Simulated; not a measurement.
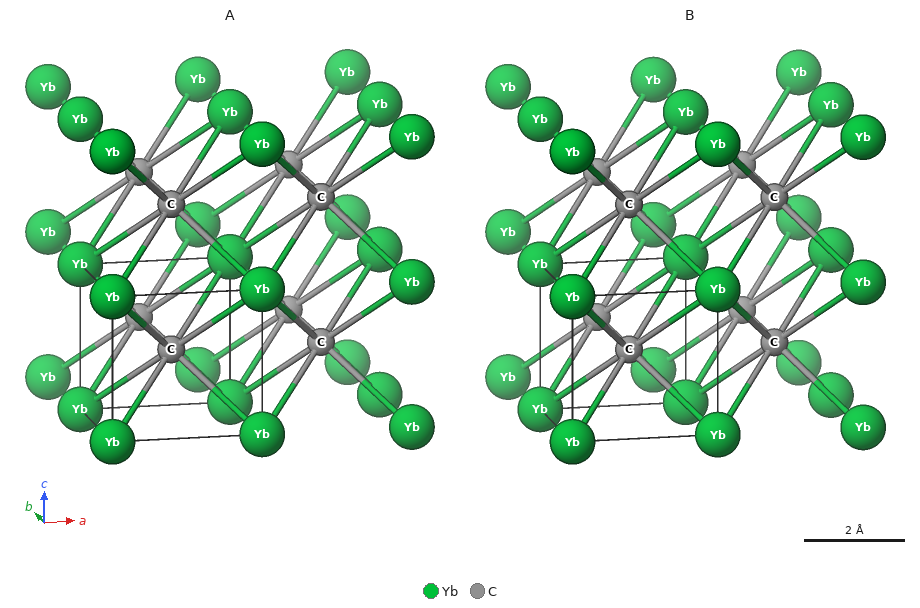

Two geometries of crystalline YbC (built on the CsCl type): one is the relaxed structure, the other was perturbed away from it. The picture is a ball-and-stick view of the cell of the calculation, repeated 2 × 2 × 2 with one cell outlined, seen slightly off an axis.

Method: DFT PBEsol, scalar-relativistic, plane waves, PAW. Set-up: plane-wave cutoff 420 eV; k-point mesh 10 × 10 × 10; occupations gaussian; smearing width 0.05 eV; collinear spin.

### Which one is perturbed?

Structure A is the perturbed one. The cell is strained by +3.0 % along a and none across it (volume +3.0 %), the atoms keeping their fractional coordinates. No relaxation follows. Some distances before and after: C–Yb 2.586 → 2.612 Å. The space group (tolerance 0.01 Å) goes from Pm-3m (No. 221) to P4/mmm (No. 123). It costs 4.7 meV per atom. The pressure goes from 0.0 to −3.3 GPa. The principal stresses (compression positive) are −3.5 GPa along a and −3.2 GPa across it. All forces vanish by symmetry.

Limits of the set-up: 4f states are treated without a Hubbard U.

Wall-clock times with 2 atoms in the input: PBEsol single point, 8.2 s; PBEsol elastic-constant run, 19 s. They ran on 4 threads (processor not recorded). Each time covers all that its run computed. The program was a development build.
